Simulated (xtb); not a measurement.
## GeBrCl: frequency calculation

System: GeBrCl.
Method: GFN2-xTB (xtb 6.7.1 later snapshot).

The geometry was optimised with GFN2-xTB.

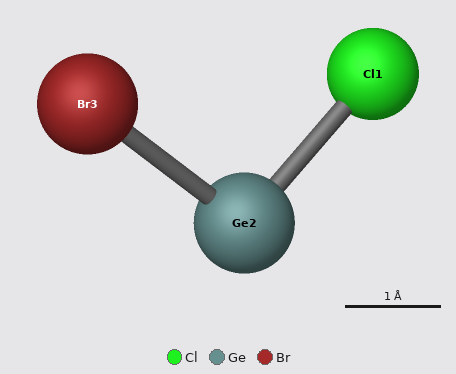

**Figure 1.** The structure as given in the input (ball-and-stick view, seen at a tilt; atoms are numbered from 1 in the order of the input). Sticks mark near contacts. Bond lengths as drawn: Br–Ge 2.36 Å and Cl–Ge 2.16 Å.

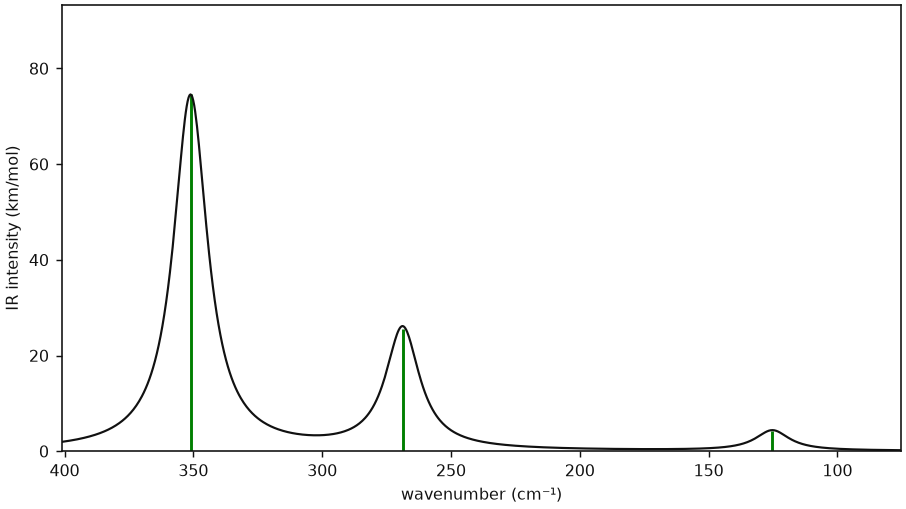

**Figure 2.** Harmonic infrared spectrum, unscaled: sticks (degenerate modes added up, dark ones marked on the axis) with a Lorentzian envelope of 16 cm⁻¹ full width, scaled to the tallest stick. 3 modes from 125 to 351 cm⁻¹, none imaginary. The strongest line is at 351 cm⁻¹ (75 km/mol). All modes, in cm⁻¹ (km/mol): 125 (4.3), 269 (26), 351 (75).

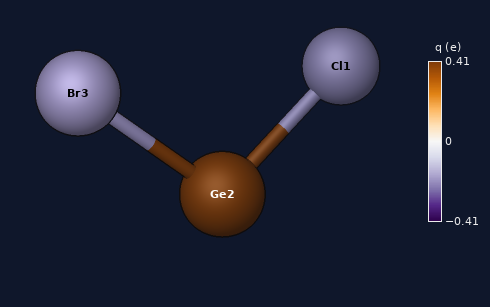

**Figure 3.** Mulliken charges, as the colour of each atom (ball-and-stick view, seen at a tilt; atoms are numbered from 1 in the order of the input). By element: Cl −0.20, Ge +0.40 and Br −0.20 e.

These pictures come from the run below.

### Input (input.xyz)
```
3

Cl     0.40966     1.64439     0.39439
Ge    -0.84761     0.10834    -0.44890
Br     0.42705    -1.81743     0.04132
```

### File detailed.inp
```
$chrg 0
$spin 0
$hess
   sccacc=0.05
$end
```

Launch command:
```bash
xtb input.xyz --hess --gfn2 --input detailed.inp --parallel 1 > out.txt
```

### Output
```
* xtb version 6.7.1
   ID    Z sym.   atoms
    1   17 Cl     1
    2   32 Ge     2
    3   35 Br     3

           -------------------------------------------------
          |                Calculation Setup                |
           -------------------------------------------------

          program call               : xtb input.xyz --hess --gfn2 --input detailed.inp --parallel 1
          coordinate file            : input.xyz
          omp threads                :                     1

           -------------------------------------------------
          |                 G F N 2 - x T B                 |
           -------------------------------------------------

      * Hamiltonian:
        H0-scaling (s, p, d)           1.850000    2.230000    2.230000
        zeta-weighting                 0.500000
      * Dispersion:
        s8                             2.700000
        a1                             0.520000
        a2                             5.000000
        s9                             5.000000
      * Repulsion:
        kExp                           1.500000    1.000000
        rExp                           1.000000
      * Coulomb:
        alpha                          2.000000
        third order                    shell-resolved
        anisotropic                    true
        a3                             3.000000
        a5                             4.000000
        cn-shift                       1.200000
        cn-exp                         4.000000
        max-rad                        5.000000

          ...................................................
          :                      SETUP                      :
          :.................................................:
          :  # basis functions                  30          :
          :  # atomic orbitals                  27          :
          :  # shells                            9          :
          :  # electrons                        18          :
          :  max. iterations                   250          :
          :  Hamiltonian                  GFN2-xTB          :
          :  restarted?                      false          :
          :  GBSA solvation                  false          :
          :  PC potential                    false          :
          :  electronic temp.          300.0000000     K    :
          :  accuracy                    1.0000000          :
          :  -> integral cutoff          0.2500000E+02      :
          :  -> integral neglect         0.1000000E-07      :
          :  -> SCF convergence          0.1000000E-05 Eh   :
          :  -> wf. convergence          0.1000000E-03 e    :
          :  Broyden damping             0.4000000          :
          :  net charge                          0          :
          :  unpaired electrons                  0          :
          ...................................................

 iter      E             dE          RMSdq      gap      omega  full diag
   1    -10.3438525 -0.103439E+02  0.281E+01    1.55       0.0  T
   2    -10.3871083 -0.432558E-01  0.195E+01    5.10       1.0  T
   3    -10.7061778 -0.319070E+00  0.104E+01    3.29       1.0  T
   4    -10.3645287  0.341649E+00  0.195E+01    1.58       1.0  T
   5    -10.6957936 -0.331265E+00  0.288E+00    3.84       1.0  T
   6    -10.7042890 -0.849543E-02  0.163E+00    3.70       1.0  T
   7    -10.7088209 -0.453196E-02  0.755E-01    3.54       1.0  T
   8    -10.7089579 -0.136939E-03  0.644E-01    3.41       1.0  T
   9    -10.7093933 -0.435424E-03  0.290E-01    3.46       1.0  T
  10    -10.7095002 -0.106876E-03  0.156E-01    3.47       1.0  T
  11    -10.7095398 -0.396111E-04  0.921E-02    3.52       1.0  T
  12    -10.7095459 -0.609826E-05  0.451E-02    3.51       1.3  T
  13    -10.7095493 -0.345001E-05  0.235E-02    3.51       2.5  T
  14    -10.7095498 -0.448321E-06  0.969E-03    3.51       6.0  T
  15    -10.7095500 -0.198354E-06  0.476E-03    3.51      12.1  T
  16    -10.7095500 -0.117786E-07  0.224E-03    3.50      25.8  T
  17    -10.7095500 -0.664837E-08  0.140E-03    3.50      41.1  T
  18    -10.7095500 -0.458527E-08  0.183E-04    3.50     315.2  T
  19    -10.7095500 -0.166267E-11  0.645E-05    3.50     895.1  T

   *** convergence criteria satisfied after 19 iterations ***

         #    Occupation            Energy/Eh            Energy/eV
      -------------------------------------------------------------
         1        2.0000           -1.0679444             -29.0602
       ...           ...                  ...                  ...
         3        2.0000           -0.6690887             -18.2068
         4        2.0000           -0.4732295             -12.8772
         5        2.0000           -0.4631065             -12.6018
         6        2.0000           -0.4608149             -12.5394
         7        2.0000           -0.4311736             -11.7328
         8        2.0000           -0.4276628             -11.6373
         9        2.0000           -0.4218002             -11.4778 (HOMO)
        10                         -0.2930067              -7.9731 (LUMO)
        11                         -0.1973834              -5.3711
        12                         -0.1813223              -4.9340
        13                         -0.0206503              -0.5619
        14                         -0.0042637              -0.1160
       ...                                ...                  ...
        27                          1.2000760              32.6557
      -------------------------------------------------------------
                  HL-Gap            0.1287935 Eh            3.5046 eV
             Fermi-level           -0.3574034 Eh           -9.7254 eV

 SCC (total)                   0 d,  0 h,  0 min,  0.005 sec
 SCC setup                      ...        0 min,  0.000 sec (  1.309%)
 Dispersion                     ...        0 min,  0.000 sec (  0.405%)
 classical contributions        ...        0 min,  0.000 sec (  0.102%)
 integral evaluation            ...        0 min,  0.001 sec ( 12.602%)
 iterations                     ...        0 min,  0.003 sec ( 68.176%)
 molecular gradient             ...        0 min,  0.001 sec ( 15.995%)
 printout                       ...        0 min,  0.000 sec (  1.095%)

         :::::::::::::::::::::::::::::::::::::::::::::::::::::
         ::                     SUMMARY                     ::
         :::::::::::::::::::::::::::::::::::::::::::::::::::::
         :: total energy             -10.705402782874 Eh    ::
         :: gradient norm              0.000078356227 Eh/a0 ::
         :: HOMO-LUMO gap              3.504648216097 eV    ::
         ::.................................................::
         :: SCC energy               -10.709549968932 Eh    ::
         :: -> isotropic ES           -0.013185081864 Eh    ::
         :: -> anisotropic ES         -0.000006858820 Eh    ::
         :: -> anisotropic XC         -0.016350466762 Eh    ::
         :: -> dispersion             -0.002528994566 Eh    ::
         :: repulsion energy           0.004147186058 Eh    ::
         :: add. restraining           0.000000000000 Eh    ::
         :: total charge              -0.000000000000 e     ::
         :::::::::::::::::::::::::::::::::::::::::::::::::::::

           -------------------------------------------------
          |                Numerical Hessian                |
           -------------------------------------------------
step length          :   0.00500
SCC accuracy         :   0.05000
Hessian scale factor :   1.00000
frozen atoms in %    :   0.00000    0
RMS gradient         :   0.00008
estimated CPU  time      0.00 min

writing file <hessian>, containing the non-mass-weighted Hessian matrix in atomic units (Eₕ/Bohr²).

 projected vibrational frequencies (cm⁻¹)
eigval :       -0.00    -0.00    -0.00     0.00     0.00     0.00
eigval :      125.23   268.78   351.09
           -------------------------------------------------
          |                Property Printout                |
           -------------------------------------------------

    * Orbital Energies and Occupations

         #    Occupation            Energy/Eh            Energy/eV
      -------------------------------------------------------------
         1        2.0000           -1.0679444             -29.0602
         2        2.0000           -0.8360346             -22.7497
         3        2.0000           -0.6690884             -18.2068
         4        2.0000           -0.4732295             -12.8772
         5        2.0000           -0.4631065             -12.6018
         6        2.0000           -0.4608148             -12.5394
         7        2.0000           -0.4311738             -11.7328
         8        2.0000           -0.4276628             -11.6373
         9        2.0000           -0.4218003             -11.4778 (HOMO)
        10                         -0.2930066              -7.9731 (LUMO)
        11                         -0.1973833              -5.3711
        12                         -0.1813221              -4.9340
        13                         -0.0206501              -0.5619
        14                         -0.0042636              -0.1160
        15                          0.0034474               0.0938
        16                          0.0059783               0.1627
        17                          0.0072253               0.1966
        18                          0.0121515               0.3307
        19                          0.0224770               0.6116
        20                          0.0257175               0.6998
       ...                                ...                  ...
        27                          1.2000762              32.6557
      -------------------------------------------------------------
                  HL-Gap            0.1287937 Eh            3.5047 eV
             Fermi-level           -0.3574034 Eh           -9.7254 eV

     #   Z          covCN         q      C6AA      α(0)
     1  17          0.822    -0.198   105.292    15.697
     2  32          1.649     0.395   246.787    32.862
     3  35          0.843    -0.197   190.298    22.241

 Mol. C6AA /au·bohr⁶  :       1556.121478
 Mol. C8AA /au·bohr⁸  :     105026.871452
 Mol. α(0) /au        :         70.800443

Wiberg/Mayer (AO) data.
largest (>0.10) Wiberg bond orders for each atom

 ---------------------------------------------------------------------------
     #   Z sym  total        # sym  WBO       # sym  WBO       # sym  WBO
 ---------------------------------------------------------------------------
     1  17      1.371 --     2      1.339
     2  32      2.646 --     1      1.339     3      1.307
     3  35      1.339 --     2      1.307
 ---------------------------------------------------------------------------

Topologies differ in total number of bonds
Writing topology from bond orders to xtbtopo.mol

molecular dipole:
                 x           y           z       tot (Debye)
 q only:       -0.945       0.143      -0.498
   full:       -1.600       1.527      -0.709       5.902
molecular quadrupole (traceless):
                xx          xy          yy          xz          yz          zz
 q only:        2.790      -0.089      -4.691       0.615      -0.711       1.900
  q+dip:        5.736       4.365     -10.970       1.096       0.742       5.234
   full:        5.358       4.248     -12.329      -0.589       0.253       6.971

           -------------------------------------------------
          |               Frequency Printout                |
           -------------------------------------------------
 projected vibrational frequencies (cm⁻¹)
eigval :       -0.00    -0.00    -0.00     0.00     0.00     0.00
eigval :      125.23   268.78   351.09
 reduced masses (amu)
    1:     59.28    2:     61.17    3:     41.03    4:     71.18    5:     54.42    6:     64.89
    7:     46.82    8:     74.08    9:     43.12
Molecule has the following symmetry elements: (sigma)
It seems to be the Cs point group
 IR intensities (km·mol⁻¹)
    1:      0.60    2:      3.75    3:      3.41    4:      2.11    5:      1.62    6:      1.92
    7:      4.25    8:     25.53    9:     74.57
 Raman intensities (Ä⁴*amu⁻¹)
    1:      0.00    2:      0.00    3:      0.00    4:      0.00    5:      0.00    6:      0.00
    7:      0.00    8:      0.00    9:      0.00
 output can be read by thermo (or use thermo option).
 writing <g98.out> molden fake output.
 recommended (thermochemical) frequency scaling factor: 1.0
           -------------------------------------------------
          |             Thermodynamic Functions             |
           -------------------------------------------------

cs  symmetry found (for desy threshold:  0.10E+00) used in thermo

          ...................................................
          :                      SETUP                      :
          :.................................................:
          :  # frequencies                           3      :
          :  # imaginary freq.                       0      :
          :  linear?                             false      :
          :  only rotor calc.                    false      :
          :  symmetry                               cs      :
          :  rotational number                       1      :
          :  scaling factor                  1.0000000      :
          :  rotor cutoff                   50.0000000 cm⁻¹ :
          :  imag. cutoff                  -20.0000000 cm⁻¹ :
          :.................................................:

    mode    ω/cm⁻¹     T·S(HO)/kcal·mol⁻¹    T·S(FR)/kcal·mol⁻¹   T·S(vib)
   ------------------------------------------------------------------------
       1    125.23    -0.89981 ( 97.52%)    -0.78441 (  2.48%)    -0.89695
       2    268.78    -0.47825 ( 99.88%)    -0.55825 (  0.12%)    -0.47834
   ------------------------------------------------------------------------

   temp. (K)  partition function   enthalpy   heat capacity  entropy
                                   cal/mol     cal/K/mol   cal/K/mol   J/K/mol
 298.15  VIB   3.72                  946.407      5.207      5.774
         ROT  0.259E+06              888.727      2.981     27.748
         INT  0.961E+06             1835.134      8.188     33.522
         TR   0.789E+26             1481.212      4.968     41.599
         TOT                        3316.3465    13.1560    75.1212   314.3072

       T/K    H(0)-H(T)+PV         H(T)/Eh          T*S/Eh         G(T)/Eh
   ------------------------------------------------------------------------
    298.15    0.528493E-02    0.698239E-02    0.356925E-01   -0.287101E-01
   ------------------------------------------------------------------------

         :::::::::::::::::::::::::::::::::::::::::::::::::::::
         ::                  THERMODYNAMIC                  ::
         :::::::::::::::::::::::::::::::::::::::::::::::::::::
         :: total free energy         -10.734112917067 Eh   ::
         ::.................................................::
         :: total energy              -10.705402782881 Eh   ::
         :: zero point energy           0.001697453039 Eh   ::
         :: G(RRHO) w/o ZPVE           -0.030407587226 Eh   ::
         :: G(RRHO) contrib.           -0.028710134187 Eh   ::
         :::::::::::::::::::::::::::::::::::::::::::::::::::::

           -------------------------------------------------
          | TOTAL ENERGY              -10.705402782881 Eh   |
          | TOTAL ENTHALPY            -10.698420395243 Eh   |
          | TOTAL FREE ENERGY         -10.734112917067 Eh   |
          | GRADIENT NORM               0.000078091432 Eh/α |
          | HOMO-LUMO GAP               3.504654842947 eV   |
           -------------------------------------------------

------------------------------------------------------------------------
------------------------------------------------------------------------
 total:
 *  cpu-time:     0 d,  0 h,  0 min,  0.064 sec
 * ratio c/w:     1.000 speedup
 SCF:
 *  cpu-time:     0 d,  0 h,  0 min,  0.005 sec
 * ratio c/w:     0.999 speedup
 analytical hessian:
 *  cpu-time:     0 d,  0 h,  0 min,  0.051 sec
 * ratio c/w:     1.000 speedup
```

### File vibspectrum
```
$vibrational spectrum
#  mode     symmetry     wave number   IR intensity    selection rules
#                         cm**(-1)      (km*mol⁻¹)        IR
     1                      -0.00         0.00000          -
     2                      -0.00         0.00000          -
     3                      -0.00         0.00000          -
     4                       0.00         0.00000          -
     5                       0.00         0.00000          -
     6                       0.00         0.00000          -
     7        a            125.23         4.25350         YES
     8        a            268.78        25.53419         YES
     9        a            351.09        74.57497         YES
$end
```

### Standard error
```
normal termination of xtb
```

### Key numbers

| quantity | value |
| --- | --- |
| outcome | converged |
| electrons treated | 18 |
| total energy | −10.705403 hartree |
| dispersion energy | −0.002529 hartree |
| basis functions | 30 |
| HOMO | −11.48 eV |
| LUMO | −7.97 eV |
| zero-point energy | 0.001697 hartree |
| dipole moment | 5.90 D |
| wavenumbers, lowest and highest | 125 and 351 cm⁻¹ |
| hardware | 1 thread of Arm Neoverse V1, 24 GiB of memory available, shared host |
| peak memory | 0.073 GiB |

Settings noted for this run: method = gfn2-xtb; task = frequencies; x = {"hess_scc_accuracy": 0.05}; geo = {"prev": "A"}.
